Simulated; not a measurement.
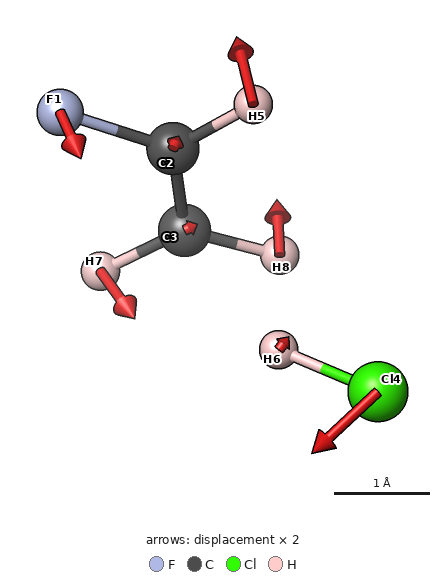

This is a relaxation of C2H4ClF. The starting structure is drawn; red arrows show the displacements, 2 times their true length. The two geometries are superimposed by the best rigid fit.

A ball-and-stick model, seen from a free direction.



Theory: RKS PBE0-D4/def2-TZVP.

The input:
```yaml
crystal:
  periodic: [false, false, false]
  atoms:
    - {symbol: F, position_ang: [-2.030494, -0.615773, -0.254039]}
    - {symbol: C, position_ang: [-0.802616, -0.173268, -0.546661]}
    - {symbol: C, position_ang: [0.308195, -0.851567, -0.222262]}
    - {symbol: Cl, position_ang: [1.119664, 2.246426, 1.314362]}
    - {symbol: H, position_ang: [-0.816694, 0.801021, -1.067508]}
    - {symbol: H, position_ang: [0.602752, 1.065325, 1.095056]}
    - {symbol: H, position_ang: [0.253683, -1.818498, 0.299718]}
    - {symbol: H, position_ang: [1.288438, -0.445124, -0.506889]}
basis:
  gaussian: {orbitals: def2-TZVP}
hamiltonian: {xc: pbe0, dispersion: d4}
relax: {f_tol: 0.005, max_steps: 200}
```

Launched with:
```bash
dft run in.yaml --threads 2 --pin off --events-out ev --progress --plain --max-ram 4352MiB
```

Q: What happened in the run?

A: The energy falls by 5.86 kJ/mol in 12 geometry steps. Largest force component: 0.74 eV/Å at the start, 0.0041 eV/Å at the end. Cl4 moves most after the best rigid fit: 0.49 Å. By element the largest moves are Cl 0.49 Å, H 0.48 Å, F 0.34 Å, C 0.09 Å. Near-neighbour distances that change, for instance: C2–C3 1.341 → 1.321 Å, C2–H5 1.105 → 1.085 Å, Cl4–H6 1.308 → 1.292 Å, F1–C2 1.338 → 1.331 Å. The run took 36 s on 2 threads of Arm Neoverse V2, on a shared host.

Limits of the set-up: the start holds two separate molecules, 2.3 Å apart at their closest, whose relative position is a soft coordinate.
